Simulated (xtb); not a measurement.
# Energy and gradient calculation, with input and output: CH₅Sn (charge +1)

CH₅Sn, charge +1, computed with GFN1-xTB (xtb 6.7.1 later snapshot).

The geometry is that of the parent species in another charge or spin state. The geometry comes from this level: GFN2-xTB.

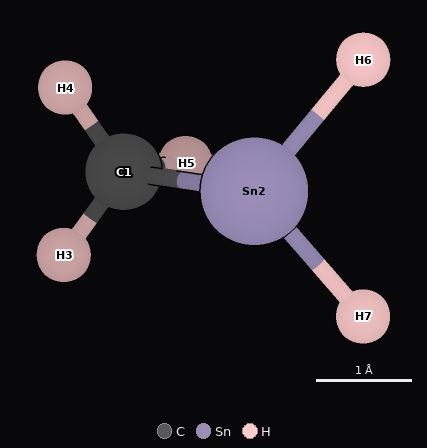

Fig. 1: The structure (ball-and-stick view, seen at a tilt; atoms are numbered from 1 in the order of the input). Sticks mark near contacts. Bond lengths as drawn: C–H 1.08 Å, C–Sn 2.27 Å and H–Sn 1.80 Å.

**Key numbers**

- outcome: converged
- electrons treated: 12
- total energy: −6.737855 hartree
- dispersion energy: −0.001501 hartree
- basis functions: 24
- largest force: 2.982 eV/Å
- HOMO: −18.47 eV
- LUMO: −16.66 eV
- hardware: 1 thread of Arm Neoverse V1, 24 GiB of memory available, shared host
- peak memory: 0.073 GiB

**Input file (mol.xyz)**
```
7

C     -0.70561000    -0.57832000    -0.41953000
Sn     0.59291000     0.44134000     1.13514000
H     -0.60391000    -1.65531000    -0.35698000
H     -1.74388000    -0.29866000    -0.28903000
H     -0.34392000    -0.22565000    -1.37746000
H      0.52102000     2.19258000     0.71301000
H      2.28339000     0.12403000     0.59484000
```

Launched with:
```bash
xtb mol.xyz --chrg 1 --gfn 1 --grad --parallel 1 | tee out.txt
```

**Output**
```
* xtb version 6.7.1
   ID    Z sym.   atoms
    1    6 C      1
    2   50 Sn     2
    3    1 H      3-7

           -------------------------------------------------
          |                Calculation Setup                |
           -------------------------------------------------

          program call               : xtb mol.xyz --chrg 1 --gfn 1 --grad --parallel 1
          coordinate file            : mol.xyz
          omp threads                :                     1

           -------------------------------------------------
          |                 G F N 1 - x T B                 |
           -------------------------------------------------

      * Hamiltonian:
        H0-scaling (s, p, d)           1.850000    2.250000    2.000000
        zeta-weighting                 0.000000
      * Dispersion:
        s8                             2.400000
        a1                             0.630000
        a2                             5.000000
        s9                             0.000000
      * Repulsion:
        kExp                           1.500000
        rExp                           1.000000
      * Coulomb:
        alpha                          2.000000
        third order                    atomic
        anisotropic                    false
      * Halogen bond correction:
        rad-scale                      1.300000
        damping                        0.440000

          ...................................................
          :                      SETUP                      :
          :.................................................:
          :  # basis functions                  24          :
          :  # atomic orbitals                  23          :
          :  # shells                           15          :
          :  # electrons                        12          :
          :  # halogen bonds                     0          :
          :  max. iterations                   250          :
          :  Hamiltonian                  GFN1-xTB          :
          :  restarted?                      false          :
          :  GBSA solvation                  false          :
          :  PC potential                    false          :
          :  electronic temp.          300.0000000     K    :
          :  accuracy                    1.0000000          :
          :  -> integral cutoff          0.2500000E+02      :
          :  -> integral neglect         0.1000000E-07      :
          :  -> SCF convergence          0.1000000E-05 Eh   :
          :  -> wf. convergence          0.2000000E-04 e    :
          :  Broyden damping             0.4000000          :
          :  net charge                          1          :
          :  unpaired electrons                  0          :
          ...................................................

 iter      E             dE          RMSdq      gap      omega  full diag
   1     -6.7718859 -0.677189E+01  0.490E+00    1.76       0.0  T
   2     -6.7839350 -0.120491E-01  0.391E+00    1.90       1.0  T
   3     -6.7793042  0.463079E-02  0.149E+00    1.79       1.0  T
   4     -6.7936456 -0.143414E-01  0.319E-01    1.82       1.0  T
   5     -6.7940833 -0.437746E-03  0.211E-02    1.81       1.8  T
   6     -6.7940885 -0.518647E-05  0.131E-02    1.81       2.9  T
   7     -6.7940896 -0.113800E-05  0.348E-03    1.81      10.8  T
   8     -6.7940897 -0.831119E-07  0.996E-05    1.81     379.5  T
   9     -6.7940897 -0.164833E-09  0.849E-06    1.81    4453.0  T

   *** convergence criteria satisfied after 9 iterations ***

         #    Occupation            Energy/Eh            Energy/eV
      -------------------------------------------------------------
         1        2.0000           -1.1915204             -32.4229
         2        2.0000           -0.8409571             -22.8836
         3        2.0000           -0.7404991             -20.1500
         4        2.0000           -0.7389446             -20.1077
         5        2.0000           -0.6893212             -18.7574
         6        2.0000           -0.6788138             -18.4715 (HOMO)
         7                         -0.6123779             -16.6637 (LUMO)
         8                         -0.4354232             -11.8485
         9                         -0.4187654             -11.3952
        10                         -0.3685345             -10.0283
        11                         -0.3368069              -9.1650
       ...                                ...                  ...
        23                          0.6339973              17.2519
      -------------------------------------------------------------
                  HL-Gap            0.0664359 Eh            1.8078 eV
             Fermi-level           -0.6455959 Eh          -17.5676 eV

 SCC (total)                   0 d,  0 h,  0 min,  0.003 sec
 SCC setup                      ...        0 min,  0.000 sec (  2.026%)
 Dispersion                     ...        0 min,  0.000 sec (  0.954%)
 classical contributions        ...        0 min,  0.000 sec (  0.186%)
 integral evaluation            ...        0 min,  0.001 sec ( 22.406%)
 iterations                     ...        0 min,  0.001 sec ( 35.204%)
 molecular gradient             ...        0 min,  0.001 sec ( 35.281%)
 printout                       ...        0 min,  0.000 sec (  3.583%)

         :::::::::::::::::::::::::::::::::::::::::::::::::::::
         ::                     SUMMARY                     ::
         :::::::::::::::::::::::::::::::::::::::::::::::::::::
         :: total energy              -6.737854560197 Eh    ::
         :: gradient norm              0.068312077658 Eh/a0 ::
         :: HOMO-LUMO gap              1.807813437652 eV    ::
         ::.................................................::
         :: SCC energy                -6.794089721685 Eh    ::
         :: -> electrostatic           0.116959305614 Eh    ::
         :: repulsion energy           0.057736009448 Eh    ::
         :: dispersion energy         -0.001500847961 Eh    ::
         :: halogen bond corr.         0.000000000000 Eh    ::
         :: add. restraining           0.000000000000 Eh    ::
         :: total charge               1.000000000000 e     ::
         :::::::::::::::::::::::::::::::::::::::::::::::::::::

           -------------------------------------------------
          |                Property Printout                |
           -------------------------------------------------

    * Orbital Energies and Occupations

         #    Occupation            Energy/Eh            Energy/eV
      -------------------------------------------------------------
         1        2.0000           -1.1915204             -32.4229
         2        2.0000           -0.8409571             -22.8836
         3        2.0000           -0.7404991             -20.1500
         4        2.0000           -0.7389446             -20.1077
         5        2.0000           -0.6893212             -18.7574
         6        2.0000           -0.6788138             -18.4715 (HOMO)
         7                         -0.6123779             -16.6637 (LUMO)
         8                         -0.4354232             -11.8485
         9                         -0.4187654             -11.3952
        10                         -0.3685345             -10.0283
        11                         -0.3368069              -9.1650
        12                         -0.3292133              -8.9583
        13                         -0.3174106              -8.6372
        14                         -0.2897921              -7.8856
        15                         -0.2783838              -7.5752
        16                         -0.2424257              -6.5967
        17                         -0.2405533              -6.5458
       ...                                ...                  ...
        23                          0.6339973              17.2519
      -------------------------------------------------------------
                  HL-Gap            0.0664359 Eh            1.8078 eV
             Fermi-level           -0.6455959 Eh          -17.5676 eV

  Mulliken/CM5 charges         n(s)   n(p)   n(d)
     1     -0.03861 -0.18879   1.082  2.957  0.000
     2      0.53632  0.45805   1.966  1.398  0.100
     3      0.10331  0.15468   0.897  0.000  0.000
     4      0.10312  0.15456   0.897  0.000  0.000
     5      0.11062  0.16263   0.889  0.000  0.000
     6      0.09277  0.12959   0.907  0.000  0.000
     7      0.09247  0.12929   0.908  0.000  0.000

Wiberg/Mayer (AO) data.
largest (>0.10) Wiberg bond orders for each atom

 ---------------------------------------------------------------------------
     #   Z sym  total        # sym  WBO       # sym  WBO       # sym  WBO
 ---------------------------------------------------------------------------
     1   6      3.922 --     3      0.979     4      0.979     5      0.948
                             2      0.623     6      0.196     7      0.196
     2  50      2.017 --     7      0.675     6      0.675     1      0.623
     3   1      0.988 --     1      0.979
     4   1      0.988 --     1      0.979
     5   1      0.986 --     1      0.948
     6   1      0.990 --     2      0.675     1      0.196     7      0.113
     7   1      0.990 --     2      0.675     1      0.196     6      0.113
 ---------------------------------------------------------------------------

Topologies differ in total number of bonds
Writing topology from bond orders to xtbtopo.mol

 dipole moment from electron density (au)
     X       Y       Z
   0.2871   0.1592   1.5554  total (Debye):    4.041

           -------------------------------------------------
          | TOTAL ENERGY               -6.737854560197 Eh   |
          | GRADIENT NORM               0.068312077658 Eh/α |
          | HOMO-LUMO GAP               1.807813437652 eV   |
           -------------------------------------------------

------------------------------------------------------------------------
------------------------------------------------------------------------
 total:
 *  cpu-time:     0 d,  0 h,  0 min,  0.008 sec
 * ratio c/w:     1.000 speedup
 SCF:
 *  cpu-time:     0 d,  0 h,  0 min,  0.003 sec
 * ratio c/w:     1.000 speedup
```

**Standard error**
```
normal termination of xtb
```

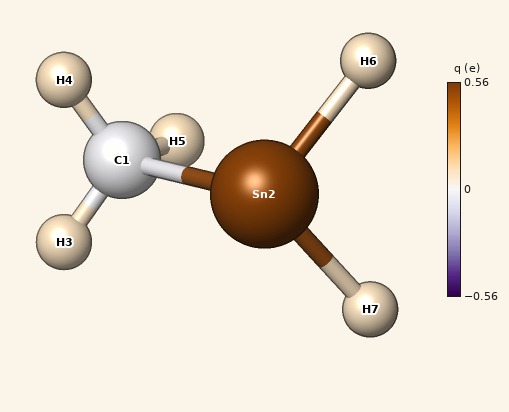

Fig. 2: Mulliken charges, as the colour of each atom (ball-and-stick view, seen at a tilt; atoms are numbered from 1 in the order of the input). By element: C −0.04, Sn +0.54 and H +0.09 to +0.11 e.
